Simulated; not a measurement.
# NaTiO3: single-point calculation

The run: single-point calculation of NaTiO3 (P-6m2, 5 atoms in the cell). Method and program: DFT, PBE, plane waves, PAW, spin-polarised.

The structure was made by a generator, so it may or may not be a known phase. Figures and captions count atoms from 1; the log counts them from 0 in places.

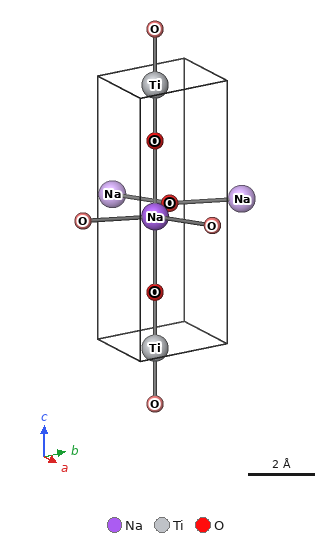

*The structure (ball-and-stick view of the cell of the calculation, seen slightly off an axis; neighbours outside the cell are drawn fainter).*

Near neighbours in the crystal (not all of them lie inside the picture): Na has 5 O at 2.32 to 2.35 Å; Ti has 2 O at 1.73 Å; O has 1 Na at 2.35 Å and 1 Ti at 1.73 Å; O has 3 Na at 2.32 Å.

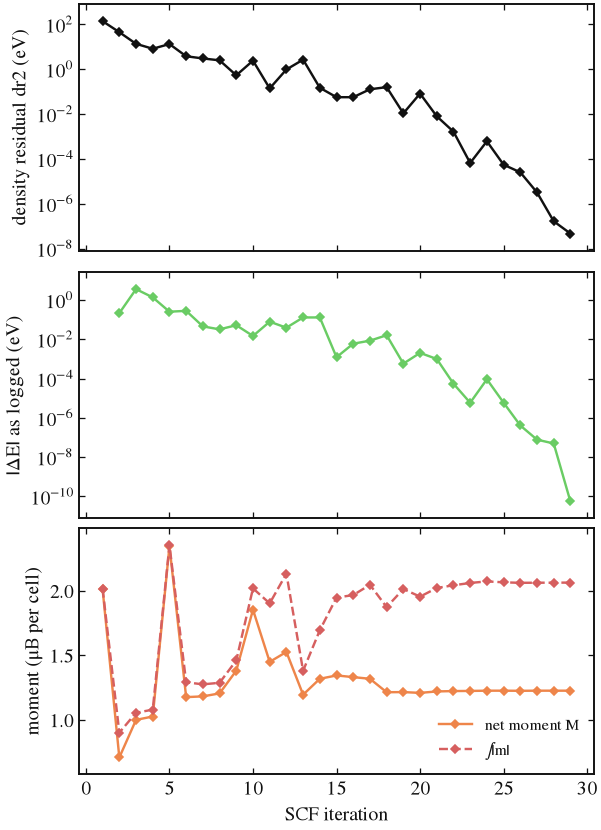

*Convergence of the self-consistent field: density residual dr2, size of the energy change and magnetic moment against the SCF iteration.*

The residual falls unevenly and jumps up by a factor of two or more 6 times on the way down. The net moment goes from 2.0 to 1.2 μB per cell, with excursions between 0.7 and 2.3 on the way.

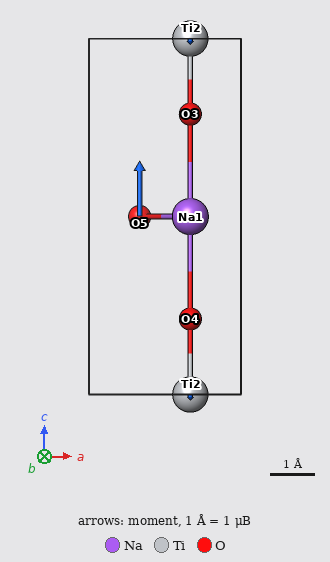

*Magnetic moments of the sites as blue arrows (ball-and-stick view of the cell of the calculation, along the b axis; atoms are numbered from 1 in the order of the input); small moments hardly show. The run is collinear, so the axis drawn is arbitrary.*

Site moments: O5 (1.29 μB); Ti2 (−0.14 μB); O3, O4 (0.09 μB). They are counted near the atoms and needn't add up to the moment of the cell.

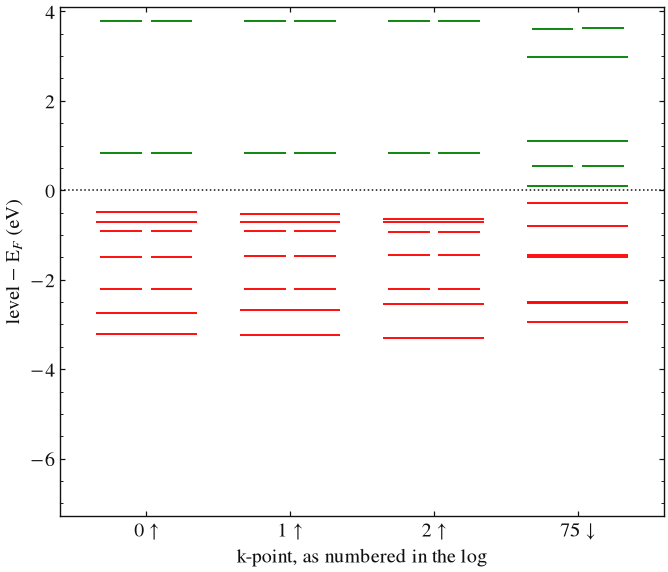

*Kohn–Sham levels near the Fermi level (dotted) at the few k-points that the log prints; levels within 0.02 eV of each other stand side by side.*

The system is metallic on the full mesh.

The input that produced these results follows, with the program's output.

Input file
```yaml
crystal:
  lattice:
    - [4.0253688803, 0.0, 0.0]
    - [-2.0126844401, 3.48607171, 0.0]
    - [0.0, 0.0, 8.1642495706]
  atoms:
    - { symbol: Na, position: [0.6666666667, 0.3333333333, 0.5] }
    - { symbol: Ti, position: [0.6666666667, 0.3333333333, 0.0] }
    - { symbol: O, position: [0.6666666667, 0.3333333333, 0.7877964089] }
    - { symbol: O, position: [0.6666666667, 0.3333333333, 0.2122035911] }
    - { symbol: O, position: [0.3333333333, 0.6666666667, 0.5], spin: 1.41 }
basis:
  ecutwfc: "700 eV"
kpoints:
  mp_grid: { grid: [12, 12, 6] }
hamiltonian:
  xc: pbe
scf:
  occupations: { method: tetrahedron_uncorrected }
output:
  forces: true
  eigenvalues: true
  stress: true
magnetization:
  spin_polarized: true
```

Launch command:
```bash
dft run input.yaml --threads 1 --pin off --max-ram 2560MiB --backend cpu --events-out ev --progress --plain --runs-dir out
```

Output
```
Engine: dft, x86_64-unknown-linux-gnu
Pseudopotentials: kind: paw
Pseudopotential: Na, paw, valence charge 9, recommended cutoff 420 eV (normal), Na.paw
Pseudopotential: Ti, paw, valence charge 12, recommended cutoff 420 eV (normal), Ti.paw
Pseudopotential: O, paw, valence charge 6, recommended cutoff 420 eV (normal), O.paw
Functional definition: PBE
  parameter kappa = 0.804
  parameter beta = 0.06672455060314922
  exchange = pbe_x(kappa = kappa, mu = beta*pi^2/3)
  correlation = pbe_c(beta = beta)
Crystal: 5 atoms, lattice volume = 114.567 Å³
Basis set: ecut = 700 eV, 4769 PW (Γ), exchange–correlation on 72×72×144 points (8 copies of the dense FFT grid, shifted against one another)
Bands: 26, of which v1, the nominal top of the filled ones, is band 20 counted from 1 (19 counted from 0)
Symmetry: 12 space group operations
Space group: P-6m2 (ITA 187), of the structure as read, at distance tolerance 4.9e-5 Å
Magnetic group: BNS 187.209 (UNI 1439), of the structure as read, at distance tolerance 4.9e-5 Å
k-points: 76 of 864 (time reversal used)
Non-local potential: Na, projectors of the file, l = 0: 3, l = 1: 2, l = 2: 1
Non-local potential: Ti, projectors of the file, l = 0: 3, l = 1: 2, l = 2: 3, l = 3: 1
Non-local potential: O, projectors of the file, l = 0: 2, l = 1: 2, l = 2: 1
PAW form: soft (Blöchl's): semilocal exchange-correlation on the pseudo side does not see the compensation charge
PAW one-centre angular grid: Na, 110 points (default); XC on 64 Gauss nodes
PAW one-centre angular grid: Ti, 590 points (default); XC on 64 Gauss nodes
PAW one-centre angular grid: O, 110 points (default); XC on 64 Gauss nodes
Initial density: superposition of atomic densities (chi_scale 0.1, normalization cell, long waves kept (reshape's long-wave potential 0.41 eV rms))
Starting moments: Σ|m| = 1.41 μB on 1 of 5 sites
Initial wavefunctions: pseudopotential atomic-orbital guess
Functional: x = pbe(κ = 0.804, μ = 0.2195149727645171), c = pbe(β = 0.06672455060314922)
SCF iter   1: F=—  HF=-5689.434838 eV  |F-HF|=—  |Δ(HF+E_count)|=         —  Δρ=1.22e-1 (↑1.16e-1 ↓1.22e-1)  dr2=1.39e2  dr2_m=5.60e-1  M=2.010 μB ∫|m|=2.015 μB  β_m=1.00  ethr=3.10e-3  ⟨swp⟩=6.3  Hψ=17831  notcnv=0
preconditioner: auto → Kerker (q_TF=auto, 2.280 Å⁻¹)  [metal: no gap  n_scr=22 (ndim 8)  ℏωp=16.6 eV  f_vac=0.077]
spin=Collinear: Kerker preconditioning applied to the charge; magnetization (m = ρ↑ − ρ↓) channel mixes plain (no charge-response kernel on spin).
SCF iter   2: F=—  HF=-5689.219193 eV  |F-HF|=—  |Δ(HF+E_count)|=   2.16e-1  Δρ=1.18e-1 (↑5.55e-2 ↓1.18e-1)  dr2=4.50e1  dr2_m=2.78e0  M=0.709 μB ∫|m|=0.901 μB  β_m=0.30  ethr=3.10e-3  ⟨swp⟩=3.1  Hψ=10859  notcnv=0  defer=209
SCF iter   3: F=—  HF=-5685.625650 eV  |F-HF|=—  |Δ(HF+E_count)|=    3.59e0  Δρ=4.38e-2 (↑3.85e-2 ↓4.38e-2)  dr2=1.36e1  dr2_m=9.33e-2  M=1.000 μB ∫|m|=1.055 μB  β_m=0.30  ethr=3.10e-3  ⟨swp⟩=3.0  Hψ=9266  notcnv=0  defer=190
SCF iter   4: F=—  HF=-5684.251332 eV  |F-HF|=—  |Δ(HF+E_count)|=    1.37e0  Δρ=3.77e-2 (↑2.37e-2 ↓3.77e-2)  dr2=8.22e0  dr2_m=2.46e-1  M=1.026 μB ∫|m|=1.079 μB  β_m=0.30  ethr=3.10e-3  ⟨swp⟩=3.2  Hψ=8198  notcnv=0  defer=190
SCF iter   5: F=—  HF=-5683.996035 eV  |F-HF|=—  |Δ(HF+E_count)|=   2.55e-1  Δρ=7.07e-2 (↑2.21e-2 ↓7.07e-2)  dr2=1.33e1  dr2_m=1.32e0  M=2.344 μB ∫|m|=2.353 μB  β_m=1.00  ethr=3.10e-3  ⟨swp⟩=2.1  Hψ=6641  notcnv=0  defer=178
SCF iter   6: F=—  HF=-5683.714505 eV  |F-HF|=—  |Δ(HF+E_count)|=   2.82e-1  Δρ=4.86e-2 (↑2.10e-2 ↓4.86e-2)  dr2=3.80e0  dr2_m=8.65e-1  M=1.176 μB ∫|m|=1.291 μB  β_m=0.30  ethr=3.10e-3  ⟨swp⟩=2.1  Hψ=7457  notcnv=0  defer=234
SCF iter   7: F=—  HF=-5683.760061 eV  |F-HF|=—  |Δ(HF+E_count)|=   4.56e-2  Δρ=4.00e-2 (↑1.14e-2 ↓4.00e-2)  dr2=3.03e0  dr2_m=5.44e-1  M=1.182 μB ∫|m|=1.275 μB  β_m=0.30  ethr=3.10e-3  ⟨swp⟩=2.0  Hψ=5484  notcnv=0  defer=248
SCF iter   8: F=—  HF=-5683.792283 eV  |F-HF|=—  |Δ(HF+E_count)|=   3.22e-2  Δρ=2.71e-2 (↑9.46e-3 ↓2.71e-2)  dr2=2.50e0  dr2_m=2.51e-1  M=1.205 μB ∫|m|=1.287 μB  β_m=0.30  ethr=3.10e-3  ⟨swp⟩=2.0  Hψ=5028  notcnv=0  defer=227
SCF iter   9: F=—  HF=-5683.739888 eV  |F-HF|=—  |Δ(HF+E_count)|=   5.24e-2  Δρ=1.10e-2 (↑1.10e-2 ↓8.30e-3)  dr2=5.37e-1  dr2_m=3.78e-2  M=1.381 μB ∫|m|=1.460 μB  β_m=1.00  ethr=3.10e-3  ⟨swp⟩=1.5  Hψ=4603  notcnv=0  defer=219
SCF iter  10: F=—  HF=-5683.754709 eV  |F-HF|=—  |Δ(HF+E_count)|=   1.48e-2  Δρ=2.80e-2 (↑9.89e-3 ↓2.80e-2)  dr2=2.42e0  dr2_m=2.04e-1  M=1.853 μB ∫|m|=2.018 μB  β_m=1.00  ethr=1.38e-3  ⟨swp⟩=2.0  Hψ=5839  notcnv=0  defer=214
SCF iter  11: F=—  HF=-5683.675516 eV  |F-HF|=—  |Δ(HF+E_count)|=   7.92e-2  Δρ=8.47e-3 (↑8.47e-3 ↓5.95e-3)  dr2=1.40e-1  dr2_m=4.50e-2  M=1.449 μB ∫|m|=1.902 μB  β_m=0.30  ethr=1.38e-3  ⟨swp⟩=2.0  Hψ=5800  notcnv=0  defer=213
SCF iter  12: F=—  HF=-5683.714621 eV  |F-HF|=—  |Δ(HF+E_count)|=   3.91e-2  Δρ=1.09e-2 (↑7.64e-3 ↓1.09e-2)  dr2=9.75e-1  dr2_m=1.07e-2  M=1.526 μB ∫|m|=2.132 μB  β_m=0.30  ethr=3.59e-4  ⟨swp⟩=2.0  Hψ=4785  notcnv=0  defer=211
Mixer restart at iter 12: flushing history
spin-set hold released at iteration 12 (site moments contracting): the magnetisation degrees of freedom join the quasi-Newton model from the next iteration; the mixer history was flushed
SCF iter  13: F=—  HF=-5683.844675 eV  |F-HF|=—  |Δ(HF+E_count)|=   1.30e-1  Δρ=3.43e-2 (↑6.30e-3 ↓3.43e-2)  dr2=2.68e0  dr2_m=3.61e-1  M=1.195 μB ∫|m|=1.380 μB  β_m=0.14  ethr=3.59e-4  ⟨swp⟩=2.1  Hψ=6161  notcnv=0  defer=219  recentre
SCF iter  14: F=—  HF=-5683.714521 eV  |F-HF|=—  |Δ(HF+E_count)|=   1.30e-1  Δρ=1.24e-2 (↑6.12e-3 ↓1.24e-2)  dr2=1.49e-1  dr2_m=8.57e-2  M=1.318 μB ∫|m|=1.694 μB  β_m=0.04  ethr=3.59e-4  ⟨swp⟩=2.0  Hψ=6579  notcnv=0  defer=234
SCF iter  15: F=—  HF=-5683.715756 eV  |F-HF|=—  |Δ(HF+E_count)|=   1.23e-3  Δρ=5.95e-3 (↑5.95e-3 ↓5.00e-3)  dr2=5.67e-2  dr2_m=2.67e-2  M=1.344 μB ∫|m|=1.947 μB  β_m=0.05  ethr=3.59e-4  ⟨swp⟩=2.0  Hψ=4394  notcnv=0  defer=222
SCF iter  16: F=—  HF=-5683.721769 eV  |F-HF|=—  |Δ(HF+E_count)|=   6.01e-3  Δρ=5.34e-3 (↑5.34e-3 ↓4.63e-3)  dr2=5.67e-2  dr2_m=2.11e-2  M=1.331 μB ∫|m|=1.966 μB  β_m=0.06  ethr=1.45e-4  ⟨swp⟩=1.0  Hψ=3725  notcnv=0  defer=227
SCF iter  17: F=—  HF=-5683.730295 eV  |F-HF|=—  |Δ(HF+E_count)|=   8.53e-3  Δρ=4.64e-3 (↑4.64e-3 ↓4.52e-3)  dr2=1.28e-1  dr2_m=1.07e-2  M=1.318 μB ∫|m|=2.046 μB  β_m=0.17  ethr=1.45e-4  ⟨swp⟩=1.5  Hψ=3808  notcnv=0  defer=227
SCF iter  18: F=—  HF=-5683.746528 eV  |F-HF|=—  |Δ(HF+E_count)|=   1.62e-2  Δρ=8.68e-3 (↑1.81e-3 ↓8.68e-3)  dr2=1.59e-1  dr2_m=2.74e-2  M=1.214 μB ∫|m|=1.873 μB  β_m=0.20  ethr=1.45e-4  ⟨swp⟩=2.0  Hψ=5205  notcnv=0  defer=227
SCF iter  19: F=—  HF=-5683.745950 eV  |F-HF|=—  |Δ(HF+E_count)|=   5.78e-4  Δρ=2.76e-3 (↑1.44e-3 ↓2.76e-3)  dr2=1.08e-2  dr2_m=4.21e-3  M=1.215 μB ∫|m|=2.013 μB  β_m=0.60  ethr=1.45e-4  ⟨swp⟩=1.9  Hψ=4071  notcnv=0  defer=227
SCF iter  20: F=—  HF=-5683.747991 eV  |F-HF|=—  |Δ(HF+E_count)|=   2.04e-3  Δρ=5.69e-3 (↑5.01e-4 ↓5.69e-3)  dr2=8.21e-2  dr2_m=9.78e-3  M=1.209 μB ∫|m|=1.954 μB  β_m=0.45  ethr=2.78e-5  ⟨swp⟩=2.0  Hψ=4663  notcnv=0  defer=228  recentre
SCF iter  21: F=—  HF=-5683.746988 eV  |F-HF|=—  |Δ(HF+E_count)|=   1.00e-3  Δρ=1.58e-3 (↑3.27e-4 ↓1.58e-3)  dr2=7.99e-3  dr2_m=8.10e-4  M=1.220 μB ∫|m|=2.021 μB  β_m=0.30  ethr=2.78e-5  ⟨swp⟩=2.0  Hψ=3993  notcnv=0  defer=215
SCF iter  22: F=—  HF=-5683.746933 eV  |F-HF|=—  |Δ(HF+E_count)|=   5.52e-5  Δρ=5.64e-4 (↑1.02e-4 ↓5.64e-4)  dr2=1.65e-3  dr2_m=8.13e-5  M=1.223 μB ∫|m|=2.042 μB  β_m=0.24  ethr=2.05e-5  ⟨swp⟩=1.7  Hψ=4371  notcnv=0  defer=213
SCF iter  23: F=—  HF=-5683.746927 eV  |F-HF|=—  |Δ(HF+E_count)|=   5.90e-6  Δρ=1.23e-4 (↑1.05e-4 ↓1.23e-4)  dr2=6.60e-5  dr2_m=6.76e-6  M=1.224 μB ∫|m|=2.060 μB  β_m=0.60  ethr=4.24e-6  ⟨swp⟩=1.0  Hψ=3740  notcnv=0  defer=219
SCF iter  24: F=—  HF=-5683.746834 eV  |F-HF|=—  |Δ(HF+E_count)|=   9.24e-5  Δρ=4.94e-4 (↑4.31e-5 ↓4.94e-4)  dr2=6.13e-4  dr2_m=6.72e-5  M=1.226 μB ∫|m|=2.072 μB  β_m=0.60  ethr=1.69e-7  ⟨swp⟩=2.0  Hψ=5847  notcnv=0  defer=219
SCF iter  25: F=—  HF=-5683.746828 eV  |F-HF|=—  |Δ(HF+E_count)|=   5.95e-6  Δρ=1.46e-4 (↑1.82e-5 ↓1.46e-4)  dr2=5.54e-5  dr2_m=5.77e-6  M=1.226 μB ∫|m|=2.065 μB  β_m=0.76  ethr=1.69e-7  ⟨swp⟩=2.0  Hψ=4907  notcnv=0  defer=221
SCF iter  26: F=—  HF=-5683.746829 eV  |F-HF|=—  |Δ(HF+E_count)|=   4.11e-7  Δρ=8.89e-5 (↑6.42e-6 ↓8.89e-5)  dr2=2.53e-5  dr2_m=2.02e-6  M=1.225 μB ∫|m|=2.061 μB  β_m=0.75  ethr=1.42e-7  ⟨swp⟩=1.5  Hψ=3860  notcnv=0  defer=221
SCF iter  27: F=—  HF=-5683.746829 eV  |F-HF|=—  |Δ(HF+E_count)|=   7.82e-8  Δρ=3.27e-5 (↑2.51e-6 ↓3.27e-5)  dr2=3.22e-6  dr2_m=2.75e-7  M=1.226 μB ∫|m|=2.062 μB  β_m=0.87  ethr=6.47e-8  ⟨swp⟩=1.0  Hψ=3749  notcnv=0  defer=223
SCF iter  28: F=—  HF=-5683.746829 eV  |F-HF|=—  |Δ(HF+E_count)|=   4.98e-8  Δρ=7.20e-6 (↑8.93e-7 ↓7.20e-6)  dr2=1.66e-7  dr2_m=1.31e-8  M=1.226 μB ∫|m|=2.062 μB  β_m=0.91  ethr=8.25e-9  ⟨swp⟩=1.0  Hψ=3735  notcnv=0  defer=223
SCF iter  29: F=-5683.746829 eV  HF=-5683.746829 eV  |F-HF|=4.17e-8  |Δ(HF+E_count)|=  5.55e-11  Δρ=4.23e-6 (↑1.73e-6 ↓4.23e-6)  dr2=4.71e-8  dr2_m=3.76e-9  M=1.226 μB ∫|m|=2.063 μB  ethr=2.56e-10  ⟨swp⟩=7.6  Hψ=14235  notcnv=0
SCF 1 converged in 29 iterations: F = -5683.746829 eV  dr2 = 4.71e-8
  greatest PAW one-centre occupation: 0.999 electrons in one spin orbital (limit 2), on the Na atom at site 0 (counted from 0), in its partial waves of l = 0
SCF converged after 29 iterations
Magnetization: 1.2257 μB (20.1129 up, 18.8871 down)
Absolute magnetization: 2.0630 μB (∫|ρ↑−ρ↓|, with the PAW one-centre terms)
Spin contamination: 0.3587 ħ² per cell (⟨S²⟩ above its minimum at these occupations)
Per-site moments (μB) at R_I (Å): [(4.4271771197187386e-5, 0.9586697202421792), (-0.14280011058642594, 0.7146492694761554), (0.08583958396402412, 0.7146492694761554), (0.08583958396402404, 0.7146492694761557), (1.2916946343119873, 0.9586697202421792)]
Free energy (F): -5683.746829 eV
Harris-Foulkes:  -5683.746829 eV  (|F-HF|=4.17e-8)
Internal energy: -5683.746401 eV  (E = F + TS)
E sigma→0 (E₀):  -5683.746829 eV
Entropy (-TS):   -0.000428 eV (-0.086 meV/atom)
Fermi energy:    0.340102 eV
--- Per-component energies (eV) ---
  E_band       = -643.236998
  E_kinetic    = 904.999562
  E_local      = -4387.226694  (includes V_loc(G=0)·N_el)
  E_nonlocal   = 268.088352
  E_hartree    = 1665.559693
  E_xc         = -351.960118
  E_vxc        = -446.107487  (∫ρ·V_xc dr)
  E_paw        = -1782.396294  (= ΣΔE_a)
  E_vpaw       = -314.112607  (= ΣTr[D̂ρ^β])
  E_aug_tail   = 0.000707  (compensation charges beyond the density's cutoff)
  E_ewald      = -2000.811609
  E_smearing   = -0.000428  (= −TS)
  E_closure    = -0.000000  (closes the sum)
  Σ components = -5683.746829   (vs F -5683.746829, Δ=0.00e0)
--- Forces (eV/Å), atoms counted from 1 ---
  atom   1  Na    -0.00000000     0.00000000     0.00000000
  atom   2  Ti     0.00000000    -0.00000000     0.00000000
  atom   3  O     -0.00000000     0.00000000    -0.01475496
  atom   4  O     -0.00000000     0.00000000     0.01475496
  atom   5  O      0.00000000    -0.00000000     0.00000000
  max |Σ_I F_I| component: 3.04e-17 eV/Å
--- Stress (GPa, compression-positive) ---
       -0.006293       0.000000       0.000000
        0.000000      -0.006293       0.000000
        0.000000       0.000000       0.034048
  P = ⅓ Tr σ = 0.0072 GPa (0.072 kbar)
--- Band table (eV; the first three rows and the last of 152) ---
  k-point 0 ↑: bands = ["-56.8138", "-47.9296", "-33.2885", "-33.2885", "-32.8994", "-19.8660", "-19.8660", "-19.8537", "-16.4768", "-16.0544", "-14.9155", "-2.8635", "-2.4106", "-1.8609", "-1.8609", "-1.1437", "-1.1437", "-0.5641", "-0.5641", "-0.3755", "-0.1432", "1.1641", "1.1641", "4.1310", "4.1310", "6.2886"]
  k-point 1 ↑: bands = ["-56.8138", "-47.9296", "-33.2885", "-33.2885", "-32.8994", "-19.8660", "-19.8660", "-19.8544", "-16.4726", "-16.0532", "-14.9213", "-2.9027", "-2.3341", "-1.8631", "-1.8631", "-1.1354", "-1.1354", "-0.5708", "-0.5708", "-0.3739", "-0.1951", "1.1641", "1.1641", "4.1318", "4.1318", "6.0773"]
  k-point 2 ↑: bands = ["-56.8138", "-47.9296", "-33.2885", "-33.2885", "-32.8994", "-19.8660", "-19.8660", "-19.8558", "-16.4640", "-16.0508", "-14.9332", "-2.9602", "-2.1955", "-1.8675", "-1.8675", "-1.1185", "-1.1185", "-0.5847", "-0.5847", "-0.3706", "-0.3051", "1.1640", "1.1640", "4.1335", "4.1335", "5.8917"]
  k-point 75 ↓: bands = ["-57.0455", "-47.9296", "-33.5827", "-33.5827", "-33.0253", "-19.9137", "-19.8798", "-19.8542", "-15.8571", "-14.7505", "-13.9712", "-2.6133", "-2.1831", "-2.1559", "-1.1569", "-1.1033", "-0.4584", "0.0518", "0.4398", "0.8871", "0.8915", "1.4432", "3.3257", "3.9406", "3.9578", "5.1597"]
```

Summary

| quantity | value |
| --- | --- |
| outcome | converged |
| space group (tolerance 0.01 Å) | P-6m2 (187) |
| electrons treated | 39 |
| free energy | −5683.7468 eV |
| Fermi energy | 0.340 eV |
| gap on the k-point mesh | none (metallic) |
| net moment of the cell | 1.23 μB |
| integrated absolute moment | 2.06 μB |
| pressure | 0.01 GPa |
| largest force (length of the vector) | 0.015 eV/Å |
| hardware | 1 thread of AMD EPYC (Zen 5), 192 GiB of memory available, shared host |
| wall time | 61 s |
| peak memory | 0.99 GiB |

Remarks

Settings chosen away from the usual ones: scf.occupations.width removed; scf.occupations.method set to tetrahedron_uncorrected (from gaussian); basis.ecutwfc set to 700 eV (from 420).
